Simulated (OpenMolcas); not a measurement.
# A workflow on [CuH8O4]2+ ([Cu(H2O)4]2+)

Wanted: a series of 9 runs (ROHF/ANO-RCC-MB, CASSCF(9,5)/ANO-RCC-VDZP, CASPT2[IPEA 0](9,5)/ANO-RCC-VDZP, PC-NEVPT2(9,5)/ANO-RCC-VDZP, MC-PDFT[tOreLYP](9,5)/ANO-RCC-VDZP, SC-NEVPT2(9,5)/ANO-RCC-VDZP) of [CuH8O4]2+ ([Cu(H2O)4]2+). 

The results are computed with OpenMolcas 26.06.

1 further run of the same task is left out (it didn't finish).

## (1) The system as given

[CuH8O4]2+ has 13 atoms, charge +2, and is taken as a doublet. As SMILES, `[OH2]->[Cu+2](<-[OH2])(<-[OH2])<-[OH2]`. Geometry: a GFN2-xTB relaxation, a rough one for these elements and not checked as a minimum. This is one conformer, not always the lowest.

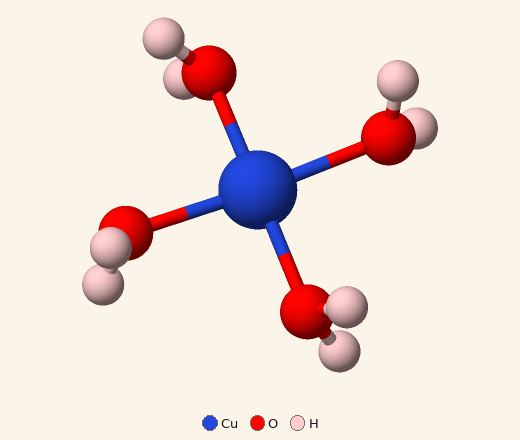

Viewed from a chosen angle; copper blue, oxygen red, hydrogen pink.

## (2) The energy at ROHF/ANO-RCC-MB (DKH2) (run 1)

The input, step1.input:

```
* CuH8O4 Hartree-Fock
>>> EXPORT MOLCAS_PRINT=2

&GATEWAY
 XBAS
 Cu.ANO-RCC-MB
 O.ANO-RCC-MB
 H.ANO-RCC-MB
 End of Basis
 ZMAT
 Cu1
 O2 1 2.00604
 H3 2 0.969612 1 115.10154
 H4 2 0.969704 3 107.67389 1 132.47418
 O5 1 1.993657 2 89.92548 3 -124.13048
 H6 5 0.969673 1 114.95951 2 52.04599
 H7 5 0.969888 6 107.80086 1 132.04342
 O8 1 2.005837 5 90.50167 6 -118.93272
 H9 8 0.969614 1 115.36019 5 61.68705
 H10 8 0.96989 9 107.69268 1 132.51545
 O11 1 1.993978 8 89.79587 9 -123.71606
 H12 11 0.969744 1 114.83396 8 52.5552
 H13 11 0.969814 12 107.83925 1 131.95566
 End of ZMAT

&SEWARD
 Relativistic=R02E00

&SCF
 UHF
 Charge=2
 Spin=2
 PrOrbitals=1 1

&RASSCF
 FileOrb=$Project.UnaOrb
 Spin=2
 Nactel=1 0 0
 Inactive=33
 Ras2=1
 OutOrbitals=Canonical
 OrbListing=Nothing
```

The run is started by

```sh
$ export MOLCAS_MEM=1860
$ pymolcas step1.input > step1.log
```

Output, shortened:

```text
--- Start Module: gateway ---
[...]
--- Stop Module: gateway /rc=_RC_ALL_IS_WELL_ ---
[...]
      Basis functions           46
[...]
--- Start Module: scf ---
[...]
       Convergence after  20 Iterations
[...]
::    Total SCF energy                              -1956.6083401993
[...]
      Total spin, S                                     0.5003395169
[...]
--- Stop Module: scf /rc=_RC_ALL_IS_WELL_ ---
[...]
--- Start Module: rasscf ---
[...]
      Number of active orbitals                  1
[...]
      Spin quantum number                      0.5
[...]
      Active orbitals                            1
[...]
      Number of CSFs                             1
[...]
      Number of root(s) required                 1
[...]
      Convergence after  5 iterations
[...]
      printout of CI-coefficients larger than  0.05 for root  1
      energy=   -1956.608142
      conf/sym  1     Coeff  Weight
             1  u   1.00000 1.00000
      Natural orbitals and occupation numbers for root  1
      sym 1:   1.000000
      ************************************************************************************************************************
      *                                                    Final results                                                     *
[...]
::    RASSCF root number  1 Total energy:  -1956.60814238
[...]
      Total electronic charge=   67.000000
      Total            charge=    2.000000
[...]
      Dipole Moment (debye):
      Origin of the operator (angstrom)=    0.0131    0.0080    0.0006
                   X= -4.9759E-01               Y= -2.9932E-01               Z= -5.6891E-02           Total=  5.8346E-01
      Center of Charge (angstrom)
[...]
--- Stop Module: rasscf /rc=_RC_ALL_IS_WELL_ ---
[...]
```

It took 11 s on 1 thread of AMD EPYC 7B13 (Zen 3), shared host; peak memory 0.41 GiB.

## (3) The vertical excitations at CASSCF(9,5)/ANO-RCC-VDZP (DKH2, RICD fitting, 5 states averaged) (run 2)

The input, step2.inp:

```
&GATEWAY
  XBAS
  Cu.ANO-RCC-MB
  O.ANO-RCC-MB
  H.ANO-RCC-MB
  End of Basis
  ZMAT
  Cu1
  O2 1 2.00604
  H3 2 0.969612 1 115.10154
  H4 2 0.969704 3 107.67389 1 132.47418
  O5 1 1.993657 2 89.92548 3 -124.13048
  H6 5 0.969673 1 114.95951 2 52.04599
  H7 5 0.969888 6 107.80086 1 132.04342
  O8 1 2.005837 5 90.50167 6 -118.93272
  H9 8 0.969614 1 115.36019 5 61.68705
  H10 8 0.96989 9 107.69268 1 132.51545
  O11 1 1.993978 8 89.79587 9 -123.71606
  H12 11 0.969744 1 114.83396 8 52.5552
  H13 11 0.969814 12 107.83925 1 131.95566
  End of ZMAT

&SEWARD
  Relativistic = R02E00

&RASSCF
  FileOrb = $CurrDir/step1.RasOrb
  Alter = 4
  1 18 30
  1 19 31
  1 20 32
  1 21 33
  Spin = 2
  Nactel = 9 0 0
  Inactive = 29
  Ras2 = 5
  CIRoot = 5 5 1
  OrbListing = Nothing
>>> COPY $Project.RunFile RUNFIL1
>>> COPY $Project.RasOrb INPORB

&GATEWAY
  XBAS
  Cu.ANO-RCC-VDZP
  O.ANO-RCC-VDZP
  H.ANO-RCC-VDZP
  End of Basis
  ZMAT
  Cu1
  O2 1 2.00604
  H3 2 0.969612 1 115.10154
  H4 2 0.969704 3 107.67389 1 132.47418
  O5 1 1.993657 2 89.92548 3 -124.13048
  H6 5 0.969673 1 114.95951 2 52.04599
  H7 5 0.969888 6 107.80086 1 132.04342
  O8 1 2.005837 5 90.50167 6 -118.93272
  H9 8 0.969614 1 115.36019 5 61.68705
  H10 8 0.96989 9 107.69268 1 132.51545
  O11 1 1.993978 8 89.79587 9 -123.71606
  H12 11 0.969744 1 114.83396 8 52.5552
  H13 11 0.969814 12 107.83925 1 131.95566
  End of ZMAT
  RICD

&SEWARD
  Relativistic = R02E00
>>> COPY $Project.RunFile RUNFIL2

&EXPBAS

&RASSCF
  FileOrb = $Project.ExpOrb
  Spin = 2
  Nactel = 9 0 0
  Inactive = 29
  Ras2 = 5
  CIRoot = 5 5 1
  OrbListing = Nothing
  OrbAppear = Compact
```

The run is started by

```sh
$ export MOLCAS_MEM=1860
$ pymolcas step2.inp > step2.log
```

Output, shortened:

```text
--- Start Module: gateway ---
[...]
      Basis functions           46
[...]
      Number of active orbitals                  5
[...]
      Spin quantum number                      0.5
[...]
      Active orbitals                            5
[...]
      Number of CSFs                             5
[...]
      Number of root(s) required                 5
[...]
      Convergence after 11 iterations
[...]
      Natural orbitals and occupation numbers for root  1
      sym 1:   2.000000   2.000000   2.000000   2.000000   1.000000
      Natural orbitals and occupation numbers for root  2
      sym 1:   1.000000   2.000000   2.000000   2.000000   2.000000
      Natural orbitals and occupation numbers for root  3
      sym 1:   2.000000   2.000000   2.000000   1.000000   2.000000
[...]
::    RASSCF root number  1 Total energy:  -1956.60785362
::    RASSCF root number  2 Total energy:  -1956.56707644
[...]
      Basis functions          130
[...]
--- Start Module: expbas ---
[...]
      Convergence after 17 iterations
[...]
::    RASSCF root number  2 Total energy:  -1957.02008354
::    RASSCF root number  3 Total energy:  -1957.00482012
::    RASSCF root number  4 Total energy:  -1957.00399763
::    RASSCF root number  5 Total energy:  -1957.00384967
[...]
```

Run time: 38 s. Hardware: 1 thread of AMD EPYC 7B13 (Zen 3), shared host; peak memory 0.41 GiB.

The roots found:

```
excited state  energy (eV)
            1        0.950
            2        1.366
            3        1.388
            4        1.392
```

(Continued in part 2 of 2.)
